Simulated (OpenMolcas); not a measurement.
**quartet NH+: a chain of runs**

Wanted: a series of 9 runs (ROHF/6-311G, CASSCF(5,5)/6-311G, CASPT2(5,5)/6-311G, CASPT2[IPEA 0](5,5)/6-311G, SC-NEVPT2(5,5)/6-311G, PC-NEVPT2(5,5)/6-311G, MC-PDFT[tPBE](5,5)/6-311G, MRCI(5,5)/6-311G, and more) of quartet NH+. 

The calculation is run with OpenMolcas 26.06.

### 1 The structure to begin with

The species is NH+ (2 atoms), meant as a quartet with charge +1. As SMILES of the parent species, `[NH+]`. The shape is that of a GFN2-xTB optimisation. That shape belongs to the parent species and isn't relaxed for this state.

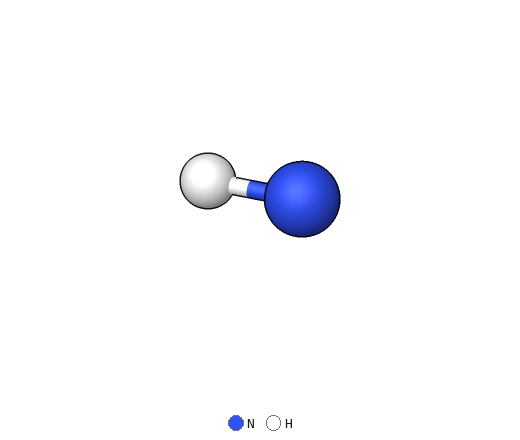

The structure, seen from a chosen angle (nitrogen blue, hydrogen white).

### 2 The energy at ROHF/6-311G (run 1)

The input, step1.inp:

```
&gateway
 baslib
 $CurrDir
 coord
 2
 angstrom
 N        0.000000       0.000000       0.000000
 H        0.000000       0.000000       1.092650
 basis
 6-311G
 group
 NoSym

&seward

&scf
 uhf
 charge
 1
 spin
 4
 prorbitals
 1 1

&rasscf
 fileorb
 $Project.UnaOrb
 spin
 4
 nactel
 3 0 0
 inactive
 2
 ras2
 3
 outorbitals
 Canonical
 orblisting
 Nothing
```

The basis set 6-311G is read from a file made from the Basis Set Exchange's data (not shown).

Command:

```console
$ export MOLCAS_MEM=1860
$ pymolcas step1.inp > step1.log
```

Output:

```text
--- Start Module: gateway ---
[...]
--- Stop Module: gateway /rc=_RC_ALL_IS_WELL_ ---
[...]
      Basis functions           16
[...]
--- Start Module: scf ---
[...]
       Convergence after  13 Iterations
[...]
::    Total SCF energy                                -54.5278644993
[...]
      Total spin, S                                     1.5009915718
[...]
--- Stop Module: scf /rc=_RC_ALL_IS_WELL_ ---
--- Start Module: rasscf ---
[...]
      Number of active orbitals                  3
[...]
      Spin quantum number                      1.5
[...]
      Active orbitals                            3
[...]
      Number of CSFs                             1
[...]
      Number of root(s) required                 1
[...]
      Convergence after  6 iterations
[...]
      printout of CI-coefficients larger than  0.05 for root  1
      energy=     -54.525688
      conf/sym  111     Coeff  Weight
             1  uuu   1.00000 1.00000
      Natural orbitals and occupation numbers for root  1
      sym 1:   1.000000   1.000000   1.000000
      ************************************************************************************************************************
      *                                                    Final results                                                     *
[...]
::    RASSCF root number  1 Total energy:    -54.52568804
[...]
      Total electronic charge=    7.000000
      Total            charge=    1.000000
[...]
      Dipole Moment (debye):
      Origin of the operator (angstrom)=    0.0000    0.0000    0.0734
                   X=  1.7145E-08               Y=  1.5591E-08               Z=  1.7405E+00           Total=  1.7405E+00
      Center of Charge (angstrom)
[...]
--- Stop Module: rasscf /rc=_RC_ALL_IS_WELL_ ---
[...]
```

It took 3.3 s on 1 thread of Intel Xeon Platinum 8259CL at 2.50GHz (Skylake/Cascade Lake), shared host; peak memory 0.37 GiB.

### 3 The energy at CASSCF(5,5)/6-311G (run 2)

The input, step2.inp:

```
* HN CASSCF

&GATEWAY
  BasLib = $CurrDir
  Coord
  2
  angstrom
  N        0.000000       0.000000       0.000000
  H        0.000000       0.000000       1.092650
  Basis = 6-311G
  Group = NoSym

&SEWARD

&RASSCF
  FileOrb = $CurrDir/step1.RasOrb
  Spin = 4
  Nactel = 5 0 0
  Inactive = 1
  Ras2 = 5
  OrbListing = Nothing
  OrbAppear = Compact
```

The basis set 6-311G is read from a file made from the Basis Set Exchange's data (not shown).

Command:

```console
$ export MOLCAS_MEM=1860
$ pymolcas step2.inp > step2.log
```

Output:

```text
--- Start Module: gateway ---
[...]
--- Stop Module: gateway /rc=_RC_ALL_IS_WELL_ ---
--- Start Module: seward ---
[...]
      Basis functions           16
--- Stop Module: seward /rc=_RC_ALL_IS_WELL_ ---
--- Start Module: rasscf ---
[...]
      Number of active orbitals                  5
[...]
      Spin quantum number                      1.5
[...]
      Active orbitals                            5
[...]
      Number of CSFs                            24
[...]
      Number of root(s) required                 1
[...]
 ###    WARNING: Large orbital rotation.                                     ###
 ###############################################################################
      Molecular orbital   6 of symmetry 1 MO space 2  weight is    0.390302
[...]
      Convergence after  8 iterations
[...]
      printout of CI-coefficients larger than  0.05 for root  1
      energy=     -54.545849
      conf/sym  11111     Coeff  Weight
             1  2uuu0  -0.99315 0.98635
            12  uuduu  -0.06184 0.00382
            24  0uuu2  -0.06837 0.00467
      Natural orbitals and occupation numbers for root  1
      sym 1:   1.981248   0.998487   1.000000   1.000000   0.020265
      ************************************************************************************************************************
      *                                                    Final results                                                     *
[...]
::    RASSCF root number  1 Total energy:    -54.54584927
[...]
      Total electronic charge=    7.000000
      Total            charge=    1.000000
[...]
      Dipole Moment (debye):
      Origin of the operator (angstrom)=    0.0000    0.0000    0.0734
                   X= -1.0466E-13               Y= -9.0430E-14               Z=  1.5827E+00           Total=  1.5827E+00
      Center of Charge (angstrom)
[...]
--- Stop Module: rasscf /rc=_RC_ALL_IS_WELL_ ---
[...]
```

Wall time 2.2 s (1 thread of Intel Xeon Platinum 8259CL at 2.50GHz (Skylake/Cascade Lake), shared host); peak memory 0.37 GiB.

Runs 3 to 8 aren't shown in full; the table further down has their settings and results.

### 4 A single-point energy at MRACPF(5,5)/6-311G (run 9)

The input, step9.inp:

```
* HN MR-ACPF

&GATEWAY
  BasLib=$CurrDir
  Coord
  2
  angstrom
  N        0.000000       0.000000       0.000000
  H        0.000000       0.000000       1.092650
  Basis=6-311G
  Group=NoSym

&SEWARD

&RASSCF
  FileOrb=$CurrDir/step2.RasOrb
  Spin=4
  Nactel=5 0 0
  Inactive=1
  Ras2=5
  OrbListing=Nothing
  OrbAppear=Compact

&MOTRA
  LumOrb
  Frozen=1

&GUGA
  Electrons=5
  Spin=4
  Inactive=0
  Active=5
  CIAll=1

&MRCI
  ACPF
```

The basis set 6-311G is read from a file made from the Basis Set Exchange's data (not shown).

Command:

```console
$ export MOLCAS_MEM=1860
$ pymolcas step9.inp > step9.log
```

Output:

```text
--- Start Module: gateway ---
[...]
--- Stop Module: gateway /rc=_RC_ALL_IS_WELL_ ---
[...]
      Basis functions           16
[...]
      Number of active orbitals                  5
[...]
      Spin quantum number                      1.5
[...]
      Active orbitals                            5
[...]
      Number of CSFs                            24
[...]
      Number of root(s) required                 1
[...]
      Convergence after  4 iterations
[...]
      printout of CI-coefficients larger than  0.05 for root  1
      energy=     -54.545849
      conf/sym  11111     Coeff  Weight
             1  2uuu0  -0.99315 0.98635
            12  uuduu  -0.06184 0.00382
            24  0uuu2  -0.06837 0.00467
      Natural orbitals and occupation numbers for root  1
      sym 1:   1.981248   0.998487   1.000000   1.000000   0.020265
      ************************************************************************************************************************
      *                                                    Final results                                                     *
[...]
::    RASSCF root number  1 Total energy:    -54.54584927
[...]
      Dipole Moment (debye):
      Origin of the operator (angstrom)=    0.0000    0.0000    0.0734
                   X=  3.7984E-14               Y=  5.3386E-14               Z=  1.5827E+00           Total=  1.5827E+00
      Center of Charge (angstrom)
[...]
      *** WARNING: Default frozen orbitals is overwritten by user input.
      *** Default values:   1
[...]
--- Start Module: guga ---
[...]
--- Stop Module: guga /rc=_RC_ALL_IS_WELL_ ---
--- Start Module: mrci ---
[...]
       USE THE DEFAULT ACPF G-VALUE GFAC=  0.40000000000000002
[...]
    MR ACPF CALCULATION.
[...]
            REFERENCE CI ENERGY:   -54.54584927
[...]
        ACPF CORRELATION ENERGY:    -0.02978586
                    ACPF ENERGY:   -54.57563513
[...]
      Total electronic charge=    7.000000
      Total            charge=    1.000000
[...]
  ACPF State   1     Total energy:    -54.57563513
[...]
--- Stop Module: mrci /rc=_RC_ALL_IS_WELL_ ---
[...]
```

Run time: 2.5 s. Hardware: 1 thread of Intel Xeon Platinum 8259CL at 2.50GHz (Skylake/Cascade Lake), shared host; peak memory 0.37 GiB.

### 5 All runs side by side

```csv
run,level,active rule,inactive,energy (Eh),wall time
1,ROHF/6-311G,–,–,-54.525688,3.3 s
2,"CASSCF(5,5)/6-311G",full valence,1,-54.545849,2.2 s
3,"CASPT2(5,5)/6-311G",full valence,1,-54.571818,2.5 s
4,"CASPT2[IPEA 0](5,5)/6-311G",full valence,1,-54.573376,2.4 s
5,"SC-NEVPT2(5,5)/6-311G",full valence,1,-54.569246,2.5 s
6,"PC-NEVPT2(5,5)/6-311G",full valence,1,-54.569761,2.6 s
7,"MC-PDFT[tPBE](5,5)/6-311G",full valence,1,-54.645393,2.5 s
8,"MRCI(5,5)/6-311G",full valence,1,-54.575437,3 s
9,"MRACPF(5,5)/6-311G",full valence,1,-54.575635,2.5 s
```

### 6 Summary of results

| quantity | value |
| --- | --- |
| run 9, MRACPF(5,5)/6-311G: total energy | -54.57564 Eh |

Below the ROHF energy at the same shape and in the same basis (6-311G): CASSCF(5,5) -20.2 mEh; CASPT2(5,5) -46.1 mEh; CASPT2[IPEA 0](5,5) -47.7 mEh; SC-NEVPT2(5,5) -43.6 mEh; PC-NEVPT2(5,5) -44.1 mEh; MRCI(5,5) -49.7 mEh. Active-space methods hold only the correlation inside their space unless a perturbation or CI step follows. All runs together took 23 s, the longest 3.3 s.
